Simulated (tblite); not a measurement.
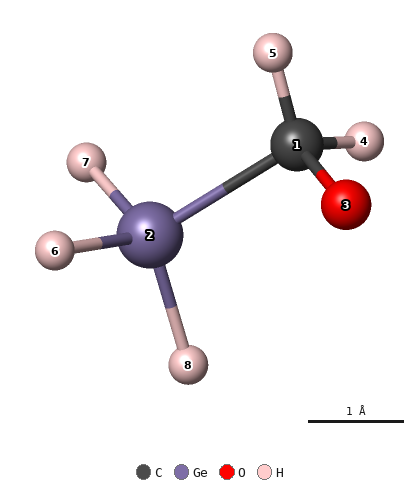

Fig. 1: The starting structure (ball-and-stick view, seen at a tilt; atoms are numbered from 1 in the order of the input). Sticks mark near contacts. Bond lengths as drawn: C–Ge 1.92 Å, C–H 1.03 Å, C–O 1.40 Å and Ge–H 1.50 to 1.52 Å.

CH5GeO: geometry relaxation

- system: CH5GeO, multiplicity 2, SMILES [O][CH2][GeH3]
- method: GFN2-xTB geometry optimisation, gas phase (tblite 0.8.0)

The input
```
{"job": {"kind": "relax", "xc": "GFN2-xTB", "basis": "xTB"}, "charge": 0, "multiplicity": 2}
C      0.260942    -0.328872     0.221196
Ge    -0.470611    -0.169835    -1.545997
O     -0.595217    -1.094486     1.014279
H      1.187995    -0.764980     0.176705
H      0.363071     0.604285     0.646654
H     -1.878652     0.358305    -1.492621
H      0.365335     0.791721    -2.374763
H     -0.484376    -1.521088    -2.215480
```

The first line tells a small driver script what to run in tblite; the rest is the geometry in Å.

Command:
```bash
OMP_NUM_THREADS=1 python <driver script> task.json out
```

The program's output
```
step      E/eV     max force
  0    -287.41027    4.810
  1    -287.83100    1.714
  2    -287.91949    1.203
  3    -287.97397    0.418
  4    -287.98105    0.251
  5    -287.98546    0.159
  6    -287.98680    0.089
  7    -287.98770    0.095
  8    -287.98862    0.094
  9    -287.98980    0.144
 10    -287.99125    0.149
 11    -287.99264    0.095
 12    -287.99344    0.067
 13    -287.99380    0.054
 14    -287.99406    0.058
 15    -287.99447    0.069
 16    -287.99504    0.093
 17    -287.99567    0.096
 18    -287.99625    0.080
 19    -287.99691    0.074
 20    -287.99772    0.089
 21    -287.99847    0.087
 22    -287.99890    0.051
 23    -287.99906    0.026
 24    -287.99914    0.028
 25    -287.99924    0.032
 26    -287.99935    0.026
 27    -287.99941    0.018
 28    -287.99943    0.015
 29    -287.99945    0.015
 30    -287.99948    0.014
 31    -287.99950    0.013
 32    -287.99951    0.010
 33    -287.99952    0.011
 34    -287.99954    0.013
 35    -287.99957    0.021
 36    -287.99964    0.030
 37    -287.99973    0.032
 38    -287.99980    0.025
 39    -287.99984    0.017
 40    -287.99986    0.013
 41    -287.99988    0.012
 42    -287.99990    0.011
 43    -287.99991    0.009
 44    -287.99992    0.011
 45    -287.99994    0.013
 46    -287.99996    0.014
 47    -287.99999    0.012
 48    -288.00001    0.006
```

Trajectory as extended XYZ (Å, eV, eV/Å), 25 frames, from step=0 to step=48
```
8
Properties=species:S:1:pos:R:3:forces:R:3 step=0 energy=-287.41027
C     0.2609   -0.3289    0.2212   -2.9910  -2.4140   2.8920
Ge   -0.4706   -0.1698   -1.5460   -0.9200  -0.0160  -1.5490
O    -0.5952   -1.0945    1.0143    1.2970   1.3230  -2.0130
H     1.1880   -0.7650    0.1767    2.4470  -1.3840  -0.4870
H     0.3631    0.6043    0.6467    0.0090   2.5530   0.7510
H    -1.8787    0.3583   -1.4926    0.1310  -0.0600   0.0730
H     0.3653    0.7917   -2.3748    0.0060  -0.1300   0.2130
H    -0.4844   -1.5211   -2.2155    0.0200   0.1280   0.1200
8
Properties=species:S:1:pos:R:3:forces:R:3 step=2 energy=-287.91949
C     0.2240   -0.3707    0.2953    0.9010   0.3000   0.7380
Ge   -0.4924   -0.1691   -1.5864   -0.1230   0.0250  -0.2880
O    -0.5833   -1.0782    0.9763   -0.6620  -0.4680   0.0000
H     1.2365   -0.7950    0.1606    0.1940  -0.2570  -0.3090
H     0.3601    0.6619    0.6579   -0.1640   0.4850  -0.0930
H    -1.8780    0.3573   -1.4910   -0.1740   0.0280   0.0020
H     0.3660    0.7883   -2.3692    0.0640  -0.0070   0.0180
H    -0.4844   -1.5195   -2.2136   -0.0360  -0.1060  -0.0690
8
Properties=species:S:1:pos:R:3:forces:R:3 step=4 energy=-287.98105
C     0.2515   -0.3700    0.3462    0.1660   0.0750   0.0910
Ge   -0.5017   -0.1684   -1.6039    0.0660  -0.0260   0.2410
O    -0.6033   -1.0896    0.9621    0.0290   0.0510  -0.1870
H     1.2537   -0.8123    0.1449   -0.0840  -0.0070   0.0290
H     0.3520    0.6937    0.6568   -0.0460  -0.0540   0.0130
H    -1.8870    0.3586   -1.4908   -0.1470   0.0170  -0.0230
H     0.3698    0.7880   -2.3683    0.0640   0.0390  -0.0780
H    -0.4864   -1.5250   -2.2172   -0.0480  -0.0950  -0.0850
8
Properties=species:S:1:pos:R:3:forces:R:3 step=6 energy=-287.98680
C     0.2622   -0.3667    0.3571   -0.0150   0.0280  -0.0840
Ge   -0.4998   -0.1697   -1.5943    0.0080  -0.0070   0.0640
O    -0.6044   -1.0883    0.9502   -0.0220  -0.0060  -0.0620
H     1.2530   -0.8151    0.1448    0.0600   0.0020   0.0620
H     0.3491    0.6959    0.6582    0.0310   0.0170   0.0810
H    -1.8954    0.3593   -1.4920   -0.0180  -0.0300  -0.0160
H     0.3733    0.7896   -2.3722    0.0010  -0.0190  -0.0320
H    -0.4894   -1.5300   -2.2218   -0.0450   0.0150  -0.0140
8
Properties=species:S:1:pos:R:3:forces:R:3 step=8 energy=-287.98862
C     0.2647   -0.3633    0.3533   -0.0120  -0.0060  -0.0070
Ge   -0.4983   -0.1705   -1.5859   -0.0330   0.0120  -0.0870
O    -0.6056   -1.0877    0.9418   -0.0310  -0.0070  -0.0590
H     1.2557   -0.8149    0.1500    0.0630   0.0190   0.0480
H     0.3506    0.6961    0.6644    0.0400   0.0210   0.0650
H    -1.8992    0.3572   -1.4936    0.0360  -0.0410   0.0010
H     0.3744    0.7886   -2.3758   -0.0300  -0.0510   0.0110
H    -0.4938   -1.5304   -2.2242   -0.0340   0.0530   0.0270
8
Properties=species:S:1:pos:R:3:forces:R:3 step=10 energy=-287.99125
C     0.2691   -0.3582    0.3486    0.0450  -0.0100   0.0890
Ge   -0.4990   -0.1707   -1.5811   -0.0280   0.0260  -0.1440
O    -0.6108   -1.0877    0.9225   -0.0060   0.0170  -0.0710
H     1.2656   -0.8129    0.1622   -0.0310   0.0650   0.0280
H     0.3563    0.6984    0.6799    0.0220  -0.0650   0.0020
H    -1.9024    0.3503   -1.4958    0.0450  -0.0220   0.0270
H     0.3735    0.7825   -2.3805   -0.0350  -0.0410   0.0210
H    -0.5037   -1.5266   -2.2256   -0.0130   0.0300   0.0480
8
Properties=species:S:1:pos:R:3:forces:R:3 step=12 energy=-287.99344
C     0.2758   -0.3540    0.3498    0.0180  -0.0040   0.0370
Ge   -0.5011   -0.1694   -1.5847    0.0190   0.0120  -0.0250
O    -0.6169   -1.0873    0.9003   -0.0080   0.0040  -0.0380
H     1.2739   -0.8079    0.1747   -0.0430   0.0510   0.0030
H     0.3627    0.6979    0.6945    0.0000  -0.0620  -0.0210
H    -1.9032    0.3430   -1.4961    0.0080   0.0160   0.0410
H     0.3710    0.7748   -2.3843    0.0000   0.0180  -0.0290
H    -0.5137   -1.5221   -2.2243    0.0060  -0.0350   0.0320
8
Properties=species:S:1:pos:R:3:forces:R:3 step=14 energy=-287.99406
C     0.2776   -0.3536    0.3519   -0.0300  -0.0080  -0.0280
Ge   -0.5007   -0.1684   -1.5872    0.0200  -0.0030   0.0220
O    -0.6189   -1.0873    0.8940   -0.0280  -0.0230  -0.0110
H     1.2739   -0.8042    0.1773    0.0190   0.0030  -0.0070
H     0.3641    0.6949    0.6964   -0.0060   0.0150   0.0060
H    -1.9026    0.3424   -1.4937    0.0060   0.0200   0.0380
H     0.3704    0.7743   -2.3867    0.0100   0.0320  -0.0470
H    -0.5153   -1.5230   -2.2219    0.0090  -0.0350   0.0270
8
Properties=species:S:1:pos:R:3:forces:R:3 step=16 energy=-287.99504
C     0.2778   -0.3535    0.3520   -0.0460  -0.0040  -0.0590
Ge   -0.4975   -0.1671   -1.5889    0.0030  -0.0110   0.0190
O    -0.6251   -1.0896    0.8809   -0.0120  -0.0260  -0.0070
H     1.2753   -0.7974    0.1814    0.0530  -0.0630  -0.0130
H     0.3657    0.6908    0.7008   -0.0360   0.0790   0.0330
H    -1.9007    0.3434   -1.4852    0.0310   0.0130   0.0270
H     0.3703    0.7767   -2.3963   -0.0070   0.0090  -0.0340
H    -0.5172   -1.5282   -2.2148    0.0140   0.0040   0.0340
8
Properties=species:S:1:pos:R:3:forces:R:3 step=18 energy=-287.99625
C     0.2764   -0.3529    0.3488    0.0200   0.0230  -0.0230
Ge   -0.4929   -0.1658   -1.5900   -0.0050   0.0020  -0.0080
O    -0.6340   -1.0940    0.8611    0.0390   0.0060  -0.0290
H     1.2798   -0.7918    0.1870   -0.0140  -0.0740  -0.0070
H     0.3652    0.6892    0.7094   -0.0710   0.0310   0.0160
H    -1.8960    0.3454   -1.4719    0.0470   0.0080   0.0140
H     0.3692    0.7797   -2.4117   -0.0360  -0.0350   0.0010
H    -0.5193   -1.5348   -2.2026    0.0200   0.0390   0.0360
8
Properties=species:S:1:pos:R:3:forces:R:3 step=20 energy=-287.99772
C     0.2763   -0.3506    0.3436    0.0760   0.0310   0.0340
Ge   -0.4883   -0.1642   -1.5916    0.0080   0.0240  -0.0100
O    -0.6398   -1.0984    0.8398    0.0530   0.0300  -0.0410
H     1.2828   -0.7929    0.1909   -0.0810  -0.0060   0.0070
H     0.3578    0.6905    0.7183   -0.0530  -0.0660  -0.0280
H    -1.8870    0.3491   -1.4566    0.0220   0.0130   0.0010
H     0.3653    0.7805   -2.4277   -0.0440  -0.0570   0.0200
H    -0.5187   -1.5389   -2.1868    0.0190   0.0320   0.0170
8
Properties=species:S:1:pos:R:3:forces:R:3 step=22 energy=-287.99890
C     0.2798   -0.3471    0.3402    0.0190  -0.0050   0.0220
Ge   -0.4841   -0.1617   -1.5930    0.0050   0.0130   0.0220
O    -0.6423   -1.1009    0.8186    0.0050   0.0040  -0.0160
H     1.2825   -0.7945    0.1951   -0.0180   0.0320   0.0070
H     0.3488    0.6892    0.7253   -0.0010  -0.0430  -0.0280
H    -1.8780    0.3528   -1.4435   -0.0100   0.0210  -0.0060
H     0.3592    0.7775   -2.4405   -0.0160  -0.0330   0.0010
H    -0.5173   -1.5402   -2.1722    0.0170   0.0110  -0.0020
8
Properties=species:S:1:pos:R:3:forces:R:3 step=24 energy=-287.99914
C     0.2814   -0.3465    0.3402   -0.0140  -0.0160  -0.0030
Ge   -0.4832   -0.1606   -1.5920   -0.0120  -0.0020   0.0190
O    -0.6435   -1.1014    0.8112   -0.0130  -0.0170   0.0030
H     1.2828   -0.7925    0.1976    0.0270   0.0090   0.0010
H     0.3479    0.6869    0.7270    0.0040   0.0110  -0.0060
H    -1.8769    0.3540   -1.4409   -0.0060   0.0200  -0.0050
H     0.3573    0.7750   -2.4440   -0.0030  -0.0160  -0.0090
H    -0.5173   -1.5399   -2.1691    0.0160   0.0110   0.0000
8
Properties=species:S:1:pos:R:3:forces:R:3 step=26 energy=-287.99935
C     0.2819   -0.3474    0.3402   -0.0090  -0.0040  -0.0110
Ge   -0.4834   -0.1597   -1.5893   -0.0180  -0.0050  -0.0070
O    -0.6452   -1.1033    0.8061   -0.0040  -0.0210   0.0110
H     1.2847   -0.7900    0.1995    0.0220  -0.0090   0.0030
H     0.3470    0.6855    0.7270   -0.0030   0.0240   0.0100
H    -1.8766    0.3573   -1.4394   -0.0010   0.0130  -0.0010
H     0.3553    0.7712   -2.4474    0.0050  -0.0040  -0.0070
H    -0.5153   -1.5385   -2.1667    0.0070   0.0040   0.0030
8
Properties=species:S:1:pos:R:3:forces:R:3 step=28 energy=-287.99943
C     0.2813   -0.3483    0.3399    0.0030   0.0040  -0.0010
Ge   -0.4845   -0.1595   -1.5886   -0.0060   0.0020  -0.0110
O    -0.6451   -1.1050    0.8065    0.0130  -0.0070   0.0030
H     1.2856   -0.7899    0.1992   -0.0030   0.0000   0.0070
H     0.3457    0.6860    0.7259   -0.0050  -0.0010   0.0070
H    -1.8763    0.3601   -1.4390   -0.0060   0.0090  -0.0010
H     0.3547    0.7695   -2.4483    0.0060  -0.0010  -0.0030
H    -0.5130   -1.5377   -2.1657   -0.0020  -0.0060  -0.0010
8
Properties=species:S:1:pos:R:3:forces:R:3 step=30 energy=-287.99948
C     0.2811   -0.3484    0.3397    0.0030   0.0010   0.0060
Ge   -0.4855   -0.1593   -1.5894    0.0040   0.0030   0.0000
O    -0.6439   -1.1063    0.8075    0.0140   0.0020  -0.0030
H     1.2858   -0.7900    0.1995   -0.0070   0.0090   0.0030
H     0.3448    0.6863    0.7259   -0.0050  -0.0130   0.0010
H    -1.8767    0.3619   -1.4390   -0.0050   0.0050  -0.0030
H     0.3551    0.7689   -2.4488    0.0040  -0.0020  -0.0020
H    -0.5123   -1.5380   -2.1654   -0.0070  -0.0060  -0.0020
8
Properties=species:S:1:pos:R:3:forces:R:3 step=32 energy=-287.99951
C     0.2816   -0.3482    0.3397    0.0000  -0.0020   0.0040
Ge   -0.4862   -0.1589   -1.5900    0.0060   0.0000   0.0050
O    -0.6427   -1.1078    0.8059    0.0030   0.0000   0.0000
H     1.2865   -0.7889    0.2011    0.0020   0.0080  -0.0050
H     0.3439    0.6858    0.7274   -0.0070  -0.0050   0.0000
H    -1.8775    0.3640   -1.4389    0.0050   0.0000  -0.0050
H     0.3555    0.7676   -2.4505    0.0010  -0.0010   0.0000
H    -0.5127   -1.5386   -2.1648   -0.0100   0.0010   0.0010
8
Properties=species:S:1:pos:R:3:forces:R:3 step=34 energy=-287.99954
C     0.2822   -0.3481    0.3399   -0.0020  -0.0020  -0.0020
Ge   -0.4861   -0.1586   -1.5897    0.0020  -0.0030   0.0010
O    -0.6421   -1.1088    0.8039   -0.0050  -0.0090   0.0060
H     1.2875   -0.7872    0.2022    0.0090   0.0020  -0.0080
H     0.3429    0.6850    0.7288   -0.0070   0.0090   0.0030
H    -1.8776    0.3651   -1.4391    0.0110  -0.0020  -0.0040
H     0.3558    0.7665   -2.4519    0.0000  -0.0010   0.0010
H    -0.5141   -1.5388   -2.1642   -0.0090   0.0050   0.0040
8
Properties=species:S:1:pos:R:3:forces:R:3 step=36 energy=-287.99964
C     0.2830   -0.3484    0.3409   -0.0040   0.0030  -0.0090
Ge   -0.4855   -0.1581   -1.5892   -0.0060  -0.0050  -0.0080
O    -0.6388   -1.1138    0.8013   -0.0120  -0.0250   0.0110
H     1.2907   -0.7815    0.2031    0.0100  -0.0060  -0.0090
H     0.3376    0.6832    0.7325   -0.0020   0.0280   0.0040
H    -1.8763    0.3698   -1.4409    0.0180  -0.0030   0.0000
H     0.3572    0.7631   -2.4557    0.0010  -0.0010   0.0040
H    -0.5195   -1.5392   -2.1621   -0.0060   0.0090   0.0060
8
Properties=species:S:1:pos:R:3:forces:R:3 step=38 energy=-287.99980
C     0.2828   -0.3499    0.3428   -0.0060   0.0080  -0.0050
Ge   -0.4845   -0.1575   -1.5898   -0.0050  -0.0030  -0.0050
O    -0.6302   -1.1251    0.8029   -0.0010  -0.0250  -0.0010
H     1.2957   -0.7716    0.2014   -0.0080  -0.0020  -0.0020
H     0.3255    0.6816    0.7371    0.0080   0.0240  -0.0040
H    -1.8721    0.3799   -1.4455    0.0090  -0.0030   0.0060
H     0.3608    0.7572   -2.4605    0.0040  -0.0040   0.0090
H    -0.5295   -1.5396   -2.1585   -0.0020   0.0050   0.0020
8
Properties=species:S:1:pos:R:3:forces:R:3 step=40 energy=-287.99986
C     0.2817   -0.3504    0.3432   -0.0040   0.0040   0.0010
Ge   -0.4845   -0.1577   -1.5904    0.0020  -0.0010   0.0050
O    -0.6272   -1.1286    0.8062    0.0070  -0.0040  -0.0100
H     1.2955   -0.7699    0.1995   -0.0110   0.0060   0.0010
H     0.3227    0.6826    0.7364    0.0050   0.0020  -0.0080
H    -1.8705    0.3823   -1.4470   -0.0020   0.0000   0.0060
H     0.3621    0.7562   -2.4598    0.0060  -0.0040   0.0080
H    -0.5314   -1.5395   -2.1582   -0.0020  -0.0020  -0.0030
8
Properties=species:S:1:pos:R:3:forces:R:3 step=42 energy=-287.99990
C     0.2812   -0.3500    0.3431    0.0010   0.0000  -0.0010
Ge   -0.4845   -0.1579   -1.5902    0.0000  -0.0020   0.0030
O    -0.6262   -1.1304    0.8056    0.0020   0.0080  -0.0060
H     1.2950   -0.7687    0.1993    0.0010   0.0050  -0.0010
H     0.3224    0.6833    0.7361   -0.0050  -0.0070  -0.0040
H    -1.8700    0.3829   -1.4467   -0.0040   0.0010   0.0060
H     0.3630    0.7554   -2.4592    0.0060  -0.0030   0.0070
H    -0.5324   -1.5395   -2.1581   -0.0010  -0.0030  -0.0030
8
Properties=species:S:1:pos:R:3:forces:R:3 step=44 energy=-287.99992
C     0.2813   -0.3497    0.3431    0.0040  -0.0010  -0.0070
Ge   -0.4843   -0.1579   -1.5897   -0.0050  -0.0020  -0.0040
O    -0.6245   -1.1332    0.8032   -0.0060   0.0060   0.0010
H     1.2960   -0.7654    0.1998    0.0100   0.0010  -0.0030
H     0.3202    0.6830    0.7373   -0.0090  -0.0010   0.0000
H    -1.8694    0.3850   -1.4466    0.0000   0.0010   0.0060
H     0.3645    0.7531   -2.4599    0.0060  -0.0010   0.0070
H    -0.5353   -1.5397   -2.1573    0.0000  -0.0010   0.0000
8
Properties=species:S:1:pos:R:3:forces:R:3 step=46 energy=-287.99996
C     0.2817   -0.3493    0.3424    0.0040   0.0000  -0.0100
Ge   -0.4847   -0.1584   -1.5893   -0.0070  -0.0020  -0.0080
O    -0.6214   -1.1376    0.7999   -0.0110  -0.0040   0.0070
H     1.2984   -0.7596    0.1997    0.0130  -0.0050  -0.0020
H     0.3149    0.6823    0.7387   -0.0060   0.0090   0.0020
H    -1.8683    0.3889   -1.4458    0.0040   0.0000   0.0050
H     0.3682    0.7490   -2.4596    0.0030   0.0000   0.0060
H    -0.5403   -1.5402   -2.1562    0.0010   0.0010   0.0010
8
Properties=species:S:1:pos:R:3:forces:R:3 step=48 energy=-288.00001
C     0.2814   -0.3491    0.3408    0.0010   0.0000  -0.0030
Ge   -0.4856   -0.1593   -1.5895   -0.0010   0.0000  -0.0020
O    -0.6199   -1.1392    0.7996   -0.0040  -0.0040   0.0020
H     1.2996   -0.7568    0.1982    0.0040  -0.0030   0.0020
H     0.3115    0.6827    0.7374    0.0000   0.0060  -0.0010
H    -1.8677    0.3906   -1.4439    0.0020   0.0000   0.0000
H     0.3717    0.7469   -2.4561   -0.0020   0.0010   0.0010
H    -0.5424   -1.5408   -2.1565    0.0000  -0.0010   0.0000
```

Summary

- outcome: converged
- total energy: −288.0000 eV
- hardware: 1 CPU thread, shared host
- wall time: 0.74 s
- peak memory: 0.18 GiB

Hardware used: one thread of Arm Neoverse N1. The machine was shared with other jobs.
